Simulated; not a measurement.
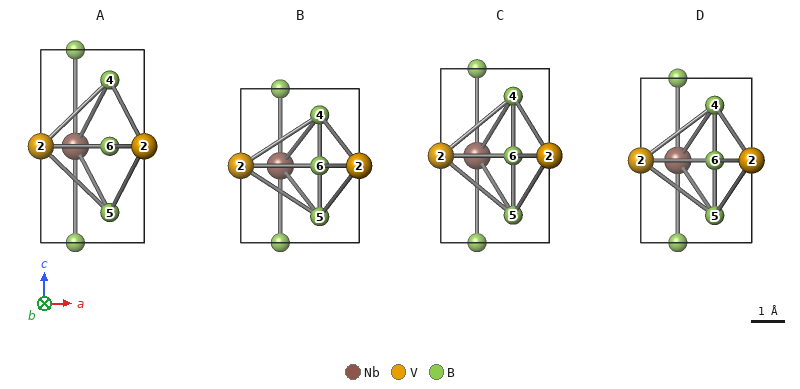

4 geometries from one relaxation of a crystal of NbVB4 (a generated structure, set up in P-6m2) (coarse preliminary run), in shuffled order. A ball-and-stick model of the cell of the calculation, seen along the b axis.

The calculation used an electronic-structure code, DFT PBE, scalar-relativistic, plane waves, PAW. Set-up: plane-wave cutoff 420 eV; k-point mesh 6 × 6 × 4; occupations gaussian; smearing width 0.1 eV; collinear spin; cell and atoms relaxed; force threshold 0.04 eV/Å; at most 70 steps.

**Order the frames from highest to lowest energy.**

A, C, D, B. They are steps 0, 2, 3, 10, at +854 meV per atom, +355 meV per atom, +165 meV per atom relative to the last. The largest moves relative to the cell, 0.062 Å, are those of B atoms. Nb and V stay in place. The drawn cell changes as follows: a = b 3.673 → 4.200 Å (+14.4 %), c 5.931 → 4.731 Å (−20.2 %); the volume changes by +4.4 %. Near-neighbour distances that change, for instance: B–Nb 2.965 → 2.366 Å, B–B 2.039 → 1.565 Å, B–Nb 2.120 → 2.425 Å, B–V 2.120 → 2.425 Å. New bonds form: B–B (2.04 → 1.56 Å). The space group stays P-6m2 (No. 187). After 7 accepted moves (10 points after the start) the energy has fallen by 854 meV per atom. The largest force component goes from 1.1 to 0.0086 eV/Å. Pressure: 9.60 GPa at the start and 0.04 GPa at the end. The line search rejected the trial step at point 5 of the run. At 2 points the geometry stayed and the basis and grid were re-selected for the new cell (energy shift of 7.1 meV per atom at most each time). The program noted that the starting moments weren't kept. The run may lie on a higher electronic state than the lowest, so the end point isn't shown to be the ground-state structure.

Time and hardware: the PBE cell relaxation behind this (6 atoms in its input) took 45 s on one thread of AMD EPYC 9R45 (Zen 5), with a peak memory of 0.51 GiB. Command: `dft run input.yaml --threads 1 --pin off --max-ram 2560MiB --backend cpu --events-out ev --progress --plain --runs-dir out`. The host was shared with other jobs. The program was a development build.
